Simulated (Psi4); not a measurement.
## PN: property calculation

System: PN (phosphorous nitride), SMILES N#P.
Method: CASSCF/cc-pVTZ, RHF (Psi4 1.11).

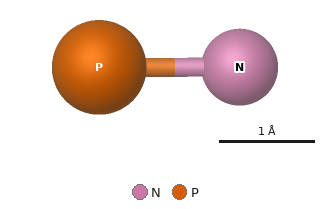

The structure as given in the input (ball-and-stick view, seen at a tilt). Bond lengths as drawn: N–P 1.49 Å.

The input (run.py):
```python
import psi4

psi4.set_memory('1600 MB')
psi4.set_num_threads(1)
psi4.set_output_file('run.log', False)

molecule = psi4.geometry("""
N      0.00000000     0.00000000     0.00000000
P      0.00000000     0.00000000     2.81732843
units bohr
symmetry c1
""")

psi4.set_options({
    'basis': 'cc-pVTZ',
    'puream': True,
    'scf_type': 'df',
    'restricted_docc': [7],
    'active': [8],
    'mcscf_type': 'df',
    'mcscf_maxiter': 80,
    'mcscf_r_convergence': 0.0001,
    'mcscf_e_convergence': 1e-06,
    'nat_orbs': True,
})

result, w = psi4.energy("casscf", return_wfn=True)
psi4.oeprop(w, "DIPOLE", "QUADRUPOLE", "MULLIKEN_CHARGES", "LOWDIN_CHARGES", title="CASSCF")
print(f'total energy {result:.8f} hartree = {result * 27.211386:.5f} eV')
```

Machine: 1 thread of AMD EPYC (Zen 3), 24 GiB of memory available, shared host.

Run as:
```bash
python run.py
```

The program's output:
```
h
    h
    h

    -----------------------------------------------------------------------

    Memory:     1.5 GiB
    Threads:    1
                ecpint, einsums, f̶o̶r̶t̶e̶, gauxc, gcp, g̶d̶m̶a̶, geometric, g̶p̶u̶_̶d̶f̶c̶c̶,
                i̶n̶t̶e̶g̶r̶a̶t̶o̶r̶x̶x̶, i̶p̶i̶, libefp, m̶d̶i̶, m̶p̶2̶d̶, m̶r̶c̶c̶, ooo,
                o̶p̶e̶n̶f̶e̶r̶m̶i̶o̶n̶p̶s̶i̶4̶, pcmsolver, p̶s̶i̶4̶f̶o̶c̶k̶c̶i̶, p̶s̶i̶x̶a̶s̶,
                p̶y̶e̶i̶n̶s̶u̶m̶s̶, r̶e̶s̶p̶, s̶i̶m̶i̶n̶t̶, s̶n̶s̶m̶p̶2̶,
                v̶2̶r̶d̶m̶_̶c̶a̶s̶s̶c̶f̶

   => Loading Basis Set <=

    Name: CC-PVTZ
    Role: ORBITAL
    Keyword: BASIS

         ---------------------------------------------------------
                                   SCF
                              RHF Reference
                        1 Threads,   1525 MiB Core
         ---------------------------------------------------------

  ==> Geometry <==

    Molecular point group: c1
    Full point group: C_inf_v

    Geometry (in Bohr), charge = 0, multiplicity = 1:

       Center              X                  Y                   Z               Mass
    ------------   -----------------  -----------------  -----------------  -----------------
         N            0.000000000000     0.000000000000    -1.940182280867    14.003074004430
         P            0.000000000000     0.000000000000     0.877146149133    30.973761998420

  Running in c1 symmetry.

  Rotational constants: A = ************  B =      0.78649  C =      0.78649 [cm^-1]
  Rotational constants: A = ************  B =  23578.24836  C =  23578.24836 [MHz]
  Nuclear repulsion =   37.269350240433290

  Charge       = 0
  Multiplicity = 1
  Electrons    = 22
  Nalpha       = 11
  Nbeta        = 11

  ==> Algorithm <==

  SCF Algorithm Type is DF.
  DIIS enabled.
  MOM disabled.
  Fractional occupation disabled.
  Guess Type is SAD.
  Energy threshold   = 1.00e-08
  Density threshold  = 1.00e-08
  Integral threshold = 1.00e-12

  ==> Primary Basis <==

  Basis Set: CC-PVTZ
    Blend: CC-PVTZ
    Number of shells: 22
    Number of basis functions: 64
    Number of Cartesian functions: 74
    Spherical Harmonics?: true
    Max angular momentum: 3

   => Loading Basis Set <=

    Name: (CC-PVTZ AUX)
    Role: JKFIT
    Keyword: DF_BASIS_SCF

  ==> Integral Setup <==

  DFHelper Memory: AOs need 0.007 GiB; user supplied 1.118 GiB.
  SCF_SUBTYPE=INCORE selected. In-core MEM_DF algorithm will be used.
  Using in-core AOs.

  ==> MemDFJK: Density-Fitted J/K Matrices <==

    J tasked:                   Yes
    K tasked:                   Yes
    wK tasked:                   No
    Memory [MiB]:              1144
    Algorithm:                 Core
    Schwarz Cutoff:           1E-12
    Mask sparsity (%):       0.0000
    Fitting Condition:        1E-10

   => Auxiliary Basis Set <=

  Basis Set: (CC-PVTZ AUX)
    Blend: CC-PVTZ-JKFIT
    Number of shells: 62
    Number of basis functions: 200
    Number of Cartesian functions: 241
    Spherical Harmonics?: true
    Max angular momentum: 4

  Minimum eigenvalue in the overlap matrix is 2.7794641401E-03.
  Reciprocal condition number of the overlap matrix is 7.0956454247E-04.
    Using symmetric orthogonalization.

  ==> Pre-Iterations <==

  SCF Guess: Superposition of Atomic Densities via on-the-fly atomic UHF (no occupation information).

   -------------------------
    Irrep   Nso     Nmo
   -------------------------
     A         64      64
   -------------------------
    Total      64      64
   -------------------------

  ==> Iterations <==

                           Total Energy        Delta E     RMS |[F,P]|

   @DF-RHF iter SAD:  -394.32865670560193   -3.94329e+02   0.00000e+00
   @DF-RHF iter   1:  -395.04785288246347   -7.19196e-01   7.64480e-03 ADIIS/DIIS
   @DF-RHF iter   2:  -394.99840361264438    4.94493e-02   9.31772e-03 ADIIS/DIIS
   @DF-RHF iter   3:  -395.17415981107655   -1.75756e-01   4.84395e-04 ADIIS/DIIS
   @DF-RHF iter   4:  -395.17498874888315   -8.28938e-04   2.45054e-04 ADIIS/DIIS
   @DF-RHF iter   5:  -395.17518646725614   -1.97718e-04   7.98285e-05 DIIS
   @DF-RHF iter   6:  -395.17521755035892   -3.10831e-05   1.29736e-05 DIIS
   @DF-RHF iter   7:  -395.17521897549722   -1.42514e-06   2.68461e-06 DIIS
   @DF-RHF iter   8:  -395.17521901348437   -3.79871e-08   3.93934e-07 DIIS
   @DF-RHF iter   9:  -395.17521901418331   -6.98947e-10   9.07796e-08 DIIS
   @DF-RHF iter  10:  -395.17521901421884   -3.55271e-11   9.51354e-09 DIIS
  Energy and wave function converged.

  ==> Post-Iterations <==

    Orbital Energies [Eh]
    ---------------------

    Doubly Occupied:

       1A    -79.992065     2A    -15.613316     3A     -7.538928
       4A     -5.430017     5A     -5.430017     6A     -5.429973
       7A     -1.135951     8A     -0.663402     9A     -0.483581
      10A     -0.441352    11A     -0.441352

    Virtual:

      12A      0.049836    13A      0.049836    14A      0.170330
      15A      0.354320    16A      0.397663    17A      0.397663
      18A      0.427533    19A      0.427533    20A      0.449687
      21A      0.578089    22A      0.578089    23A      0.619196
      24A      0.721227    25A      0.721227    26A      0.994395
      27A      1.091956    28A      1.242004    29A      1.242004
      30A      1.410006    31A      1.410006    32A      1.487036
      33A      1.487036    34A      1.548897    35A      1.548897
      36A      1.555771    37A      1.656801    38A      1.656801
      39A      1.762769    40A      1.762769    41A      1.981694
      42A      2.079198    43A      2.079198    44A      2.115605
      45A      2.305869    46A      2.305869    47A      2.522946
      48A      3.355439    49A      3.448572    50A      3.448572
      51A      4.269467    52A      4.269467    53A      4.397298
      54A      4.397298    55A      4.515661    56A      4.637238
      57A      4.637238    58A      4.861047    59A      4.951968
      60A      4.951968    61A      5.335781    62A      5.335781
      63A      5.538582    64A      8.079389

    Final Occupation by Irrep:
              A
    DOCC [    11 ]
    NA   [    11 ]
    NB   [    11 ]

  @DF-RHF Final Energy:  -395.17521901421884

   => Energetics <=

    Nuclear Repulsion Energy =             37.2693502404332904
    One-Electron Energy =                -619.6892314784213340
    Two-Electron Energy =                 187.2446622237692111
    Total Energy =                       -395.1752190142188965

Computation Completed

Properties will be evaluated at   0.000000,   0.000000,   0.000000 [a0]

Properties computed using the SCF density matrix

 Multipole Moments:

 ------------------------------------------------------------------------------------
     Multipole            Electronic (a.u.)      Nuclear  (a.u.)        Total (a.u.)
 ------------------------------------------------------------------------------------

 L = 1.  Multiply by 2.5417464519 to convert [e a0] to [Debye]
 Dipole X            :         -0.0000000            0.0000000           -0.0000000
 Dipole Y            :         -0.0000000            0.0000000           -0.0000000
 Dipole Z            :          1.6559492           -0.4240837            1.2318655
 Magnitude           :                                                    1.2318655

 ------------------------------------------------------------------------------------

	total time  =          1 seconds =       0.02 minutes
  Constructing Basis Sets for MCSCF...

   => Loading Basis Set <=

    Name: (CC-PVTZ AUX)
    Role: JKFIT
    Keyword: DF_BASIS_SCF

         ---------------------------------------------------------
                Multi-Configurational Self-Consistent Field
                            (a 'D E T C I' module)

         ---------------------------------------------------------

   ==> Parameters <==

    EX LEVEL       =        8      H0 BLOCKSIZE  =     1000
    VAL EX LEVEL   =        0      H0 GUESS SIZE =     1000
    H0COUPLINGSIZE =        0      H0 COUPLING   =       NO
    MAXITER        =       12      NUM PRINT     =       20
    NUM ROOTS      =        1      ICORE         =        1
    PRINT LVL      =        1      FCI           =      YES
    R CONV         = 1.00e-07      MIXED         =      YES
    E CONV         = 1.00e-06      MIXED4        =      YES
    R4S            =       NO      REPL OTF      =       NO
    DIAG METHOD    =      SEM      FOLLOW ROOT   =        0
    PRECONDITIONER = DAVIDSON      UPDATE        = DAVIDSON
    S              =   0.0000      Ms0           =      YES
    GUESS VECTOR   =  H0BLOCK      OPENTYPE      =     NONE
    COLLAPSE SIZE  =        1      HD AVG        = EVANGELISTI
    MAX NUM VECS   =       13      REF SYM       =     AUTO
    IOPEN        =       NO

    EX ALLOW       =  1  1  1  1  1  1  1  1
    STATE AVERAGE  =  0(1.00)

   ==> CI Orbital and Space information <==

   ------------------------------------
               Space    Total     A
   ------------------------------------
                 Nso       64    64
                 Nmo       64    64
               Ndocc       11    11
               Nsocc        0     0
   ------------------------------------
               MCSCF Spaces
   ------------------------------------
         Frozen DOCC        0     0
     Restricted DOCC        7     7
              Active        8     8
     Restricted UOCC       49    49
         Frozen UOCC        0     0
   ------------------------------------

   ==> Setting up CI strings <==

    There are 70 alpha and 70 beta strings
    The CI space requires 4900 (4.90E+03) determinants and 1 blocks

   ==> Setting up DF-MCSCF integrals <==

  DFHelper Memory: AOs need 0.007 GiB; user supplied 1.192 GiB.
  SCF_SUBTYPE=INCORE selected. In-core MEM_DF algorithm will be used.
  Using in-core AOs.

  ==> MemDFJK: Density-Fitted J/K Matrices <==

    J tasked:                   Yes
    K tasked:                   Yes
    wK tasked:                   No
    Memory [MiB]:              1220
    Algorithm:                 Core
    Schwarz Cutoff:           1E-12
    Mask sparsity (%):       0.0000
    Fitting Condition:        1E-10

   => Auxiliary Basis Set <=

  Basis Set: (CC-PVTZ AUX)
    Blend: CC-PVTZ-JKFIT
    Number of shells: 62
    Number of basis functions: 200
    Number of Cartesian functions: 241
    Spherical Harmonics?: true
    Max angular momentum: 4

  DFHelper Memory: AOs need 0.007 GiB; user supplied 1.192 GiB.
  SCF_SUBTYPE=INCORE selected. In-core MEM_DF algorithm will be used.
  Using in-core AOs.

   ==> Starting DF-MCSCF iterations <==

           Iter         Total Energy       Delta E   Orb RMS    CI RMS  NCI NORB
   @DF-MCSCF  1:   -395.246706409125   -7.1487e-02  5.78e-03  7.81e-07   12    1  Initial CI
      Warning! Maxstep = 0.71, scaling to 0.50
   @DF-MCSCF  2:   -395.289595550791   -4.2889e-02  4.42e-03  3.23e-06   12    1  TS
   @DF-MCSCF  3:   -395.308937307420   -1.9342e-02  2.47e-03  3.58e-06   11    1  TS
   @DF-MCSCF  4:   -395.314117684341   -5.1804e-03  1.44e-03  1.69e-06   10    1  TS, DIIS
   @DF-MCSCF  5:   -395.316266716271   -2.1490e-03  1.06e-03  7.89e-07   11    1  TS, DIIS
   @DF-MCSCF  6:   -395.318621538759   -2.3548e-03  9.36e-04  6.27e-07   11    1  TS, DIIS
   @DF-MCSCF  7:   -395.321251249401   -2.6297e-03  9.74e-04  6.10e-07   11    1  TS, DIIS
   @DF-MCSCF  8:   -395.318946206881    2.3050e-03  9.05e-04  8.44e-07   11    1  TS, DIIS
   @DF-MCSCF  9:   -395.316442885759    2.5033e-03  7.61e-04  4.59e-07   12    1  TS, DIIS
   @DF-MCSCF 10:   -395.315944832867    4.9805e-04  6.19e-04  3.56e-07   11    1  TS, DIIS
   @DF-MCSCF 11:   -395.315565884159    3.7895e-04  4.15e-04  4.42e-07   12    1  TS, DIIS
   @DF-MCSCF 12:   -395.315780809442   -2.1493e-04  3.34e-04  2.07e-07   12    1  TS, DIIS
   @DF-MCSCF 13:   -395.315881828336   -1.0102e-04  2.51e-04  2.38e-07   12    1  TS, DIIS
   @DF-MCSCF 14:   -395.316017360443   -1.3553e-04  1.69e-04  1.75e-07   12    1  TS, DIIS
   @DF-MCSCF 15:   -395.316119544281   -1.0218e-04  1.52e-04  1.31e-07   12    1  TS, DIIS
   @DF-MCSCF 16:   -395.316164526750   -4.4982e-05  1.11e-04  1.26e-07   12    1  TS, DIIS
   @DF-MCSCF 17:   -395.316196740144   -3.2213e-05  9.54e-05  1.00e-07   12    1  TS, DIIS
   @DF-MCSCF 18:   -395.316231681732   -3.4942e-05  7.16e-05  0.00e+00   12    1  TS, DIIS
   @DF-MCSCF 19:   -395.316274175446   -4.2494e-05  5.54e-05  0.00e+00   12    1  TS, DIIS
   @DF-MCSCF 20:   -395.316285183788   -1.1008e-05  5.19e-05  4.45e-08   12    1  TS, DIIS
   @DF-MCSCF 21:   -395.316293919362   -8.7356e-06  5.07e-05  3.69e-08   12    1  TS, DIIS
   @DF-MCSCF 22:   -395.316316015476   -2.2096e-05  5.63e-05  0.00e+00   12    1  TS, DIIS
   @DF-MCSCF 23:   -395.316309762724    6.2528e-06  5.73e-05  3.08e-08   12    1  TS, DIIS
   @DF-MCSCF 24:   -395.316296452624    1.3310e-05  5.70e-05  0.00e+00   12    1  TS, DIIS
   @DF-MCSCF 25:   -395.316298018717   -1.5661e-06  4.91e-05  3.30e-08   12    1  TS, DIIS
   @DF-MCSCF 26:   -395.316316114253   -1.8096e-05  5.37e-05  4.74e-08   12    1  TS, DIIS
   @DF-MCSCF 27:   -395.316311053225    5.0610e-06  5.34e-05  2.00e-08   12    1  TS, DIIS
   @DF-MCSCF 28:   -395.316313309745   -2.2565e-06  5.26e-05  4.80e-08   11    1  TS, DIIS
   @DF-MCSCF 29:   -395.316310641127    2.6686e-06  5.23e-05  1.67e-08   12    1  TS, DIIS
   @DF-MCSCF 30:   -395.316343298715   -3.2658e-05  5.13e-05  0.00e+00   12    1  TS, DIIS
   @DF-MCSCF 31:   -395.316352543651   -9.2449e-06  5.77e-05  0.00e+00   12    1  TS, DIIS
   @DF-MCSCF 32:   -395.316323805040    2.8739e-05  4.53e-05  0.00e+00   12    1  TS, DIIS
   @DF-MCSCF 33:   -395.316312257293    1.1548e-05  4.84e-05  0.00e+00   12    1  TS, DIIS
   @DF-MCSCF 34:   -395.316286350299    2.5907e-05  5.95e-05  0.00e+00   12    1  TS, DIIS
   @DF-MCSCF 35:   -395.316281225442    5.1249e-06  6.31e-05  2.77e-08   12    1  TS, DIIS
   @DF-MCSCF 36:   -395.316253758204    2.7467e-05  8.02e-05  0.00e+00   12    1  TS, DIIS
   @DF-MCSCF 37:   -395.316285747548   -3.1989e-05  7.35e-05  0.00e+00   12    1  TS, DIIS
   @DF-MCSCF 38:   -395.316287121900   -1.3744e-06  7.36e-05  3.22e-08   11    1  TS, DIIS
   @DF-MCSCF 39:   -395.316314440814   -2.7319e-05  6.99e-05  0.00e+00   12    1  TS, DIIS
   @DF-MCSCF 40:   -395.316315503875   -1.0631e-06  7.20e-05  6.22e-08   10    1  TS, DIIS
   @DF-MCSCF 41:   -395.316308669908    6.8340e-06  6.29e-05  3.59e-08   12    1  TS, DIIS
   @DF-MCSCF 42:   -395.316305592863    3.0770e-06  6.81e-05  2.46e-08   12    1  TS, DIIS
   @DF-MCSCF 43:   -395.316305383350    2.0951e-07  7.15e-05  4.57e-08   11    1  TS, DIIS

          @DF-MCSCF has converged!

   @DF-MCSCF Final Energy: -395.316305383349970

   Computing CI Natural Orbitals

   ==> Starting CI iterations <==

    H0 Block Eigenvalue = -395.30685469

    Simultaneous Expansion Method (Block Davidson Method)
    Using 1 initial trial vectors

     Iter   Root       Total Energy       Delta E      C RMS

   @CI  0:     0   -395.306854693222   -1.6252E+01   1.5780E-01
   @CI  1:     0   -395.315097794955   -8.2431E-03   5.2988E-02
   @CI  2:     0   -395.316084151922   -9.8636E-04   2.2666E-02
   @CI  3:     0   -395.316287746421   -2.0359E-04   6.5100E-03
   @CI  4:     0   -395.316302575343   -1.4829E-05   2.5949E-03
   @CI  5:     0   -395.316304891642   -2.3163E-06   1.1012E-03
   @CI  6:     0   -395.316305306502   -4.1486E-07   4.0235E-04 c

   ==> Energetics <==

    SCF energy =         -395.175219014218897
    Total MCSCF energy = -395.316305383349970

   ==> MCSCF root 0 information <==

    MCSCF Root 0 energy =  -395.316305306502215

   Active Space Natural occupation numbers:

         A   1.986517         A   1.968102         A   1.913902
         A   1.913901         A   0.089881         A   0.089881
         A   0.032264         A   0.005552

   The 20 most important determinants:

    *   1    0.947202  (    0,    0)  8AX 9AX 10AX 11AX
    *   2   -0.146043  (    6,    6)  8AX 9AX 11AX 13AX
    *   3   -0.146042  (    1,    1)  8AX 9AX 10AX 12AX
    *   4   -0.087866  (    1,    6)  8AX 9AX 10AA 11AB 12AA 13AB
    *   5   -0.087866  (    6,    1)  8AX 9AX 10AB 11AA 12AB 13AA
    *   6   -0.060937  (   17,   17)  8AX 10AX 11AX 14AX
    *   7    0.050744  (    6,   17)  8AX 9AA 10AB 11AX 13AA 14AB
    *   8    0.050744  (   17,    6)  8AX 9AB 10AA 11AX 13AB 14AA
    *   9    0.050744  (    1,   17)  8AX 9AA 10AX 11AB 12AA 14AB
    *  10    0.050744  (   17,    1)  8AX 9AB 10AX 11AA 12AB 14AA
    *  11   -0.047361  (    0,    9)  8AX 9AX 10AA 11AA 12AB 13AB
    *  12   -0.047361  (    9,    0)  8AX 9AX 10AB 11AB 12AA 13AA
    *  13    0.045164  (    9,    9)  8AX 9AX 12AX 13AX
    *  14   -0.043801  (    8,    8)  9AX 10AX 11AX 13AX
    *  15   -0.043801  (    4,    4)  9AX 10AX 11AX 12AX
    *  16   -0.040505  (    2,    5)  8AX 9AX 10AB 11AA 12AA 13AB
    *  17   -0.040505  (    5,    2)  8AX 9AX 10AA 11AB 12AB 13AA
    *  18    0.035277  (    0,   20)  8AX 9AA 10AX 11AA 12AB 14AB
    *  19    0.035277  (   20,    0)  8AX 9AB 10AX 11AB 12AA 14AA
    *  20    0.035277  (    0,   28)  8AX 9AA 10AA 11AX 13AB 14AB

Properties will be evaluated at   0.000000,   0.000000,   0.000000 [a0]

Properties computed using the CASSCF density matrix

 Multipole Moments:

 ------------------------------------------------------------------------------------
     Multipole            Electronic (a.u.)      Nuclear  (a.u.)        Total (a.u.)
 ------------------------------------------------------------------------------------

 L = 1.  Multiply by 2.5417464519 to convert [e a0] to [Debye]
 Dipole X            :          0.0000000            0.0000000            0.0000000
 Dipole Y            :          0.0000000            0.0000000            0.0000000
 Dipole Z            :          1.4107134           -0.4240837            0.9866297
 Magnitude           :                                                    0.9866297

 ------------------------------------------------------------------------------------

Properties will be evaluated at   0.000000,   0.000000,   0.000000 [a0]

Properties computed using the CASSCF density matrix

 Multipole Moments:

 ------------------------------------------------------------------------------------
     Multipole            Electronic (a.u.)      Nuclear  (a.u.)        Total (a.u.)
 ------------------------------------------------------------------------------------

 L = 1.  Multiply by 2.5417464519 to convert [e a0] to [Debye]
 Dipole X            :          0.0000000            0.0000000            0.0000000
 Dipole Y            :          0.0000000            0.0000000            0.0000000
 Dipole Z            :          1.4107134           -0.4240837            0.9866297
 Magnitude           :                                                    0.9866297

 L = 2.  Multiply by 1.3450342976 to convert [e a0^2] to [Debye ang]
 Quadrupole XX       :        -12.9854349            0.0000000          -12.9854349
 Quadrupole XY       :          0.0000002            0.0000000            0.0000002
 Quadrupole XZ       :         -0.0000000            0.0000000           -0.0000000
 Quadrupole YY       :        -12.9854393            0.0000000          -12.9854393
 Quadrupole YZ       :         -0.0000000            0.0000000           -0.0000000
 Quadrupole ZZ       :        -52.8635028           37.8909315          -14.9725713
 Traceless XX        :         13.2926908          -12.6303105            0.6623803
 Traceless YY        :         13.2926864          -12.6303105            0.6623759
 Traceless ZZ        :        -26.5853772           25.2606210           -1.3247562

 ------------------------------------------------------------------------------------
  Mulliken Charges: (a.u.)
   Center  Symbol    Alpha    Beta     Spin     Total
       1     N     3.62892  3.62892  0.00000 -0.25785
       2     P     7.37108  7.37108  0.00000  0.25785

   Total alpha = 11.00000, Total beta = 11.00000, Total charge = -0.00000

  Lowdin Charges: (a.u.)
   Center  Symbol    Alpha    Beta     Spin     Total
       1     N     3.59614  3.59614  0.00000 -0.19229
       2     P     7.40386  7.40386  0.00000  0.19229

  Total alpha = 11.00000, Total beta = 11.00000, Total charge = -0.00000
```

Standard output:
```
total energy -395.31630531 hartree = -10757.10458 eV
```

Summary:

| quantity | value |
| --- | --- |
| outcome | converged |
| total energy | −395.316305 hartree |
| SCF energy | −395.175219 hartree |
| CASSCF energy | −395.316305 hartree |
| correlation energy | −0.141086 hartree |
| basis functions | 64 |
| wall time | 33 s |
| peak memory | 0.34 GiB |

Notes:

The record of the run, not the program, notes: active space taken by orbital order; may be a local solution.
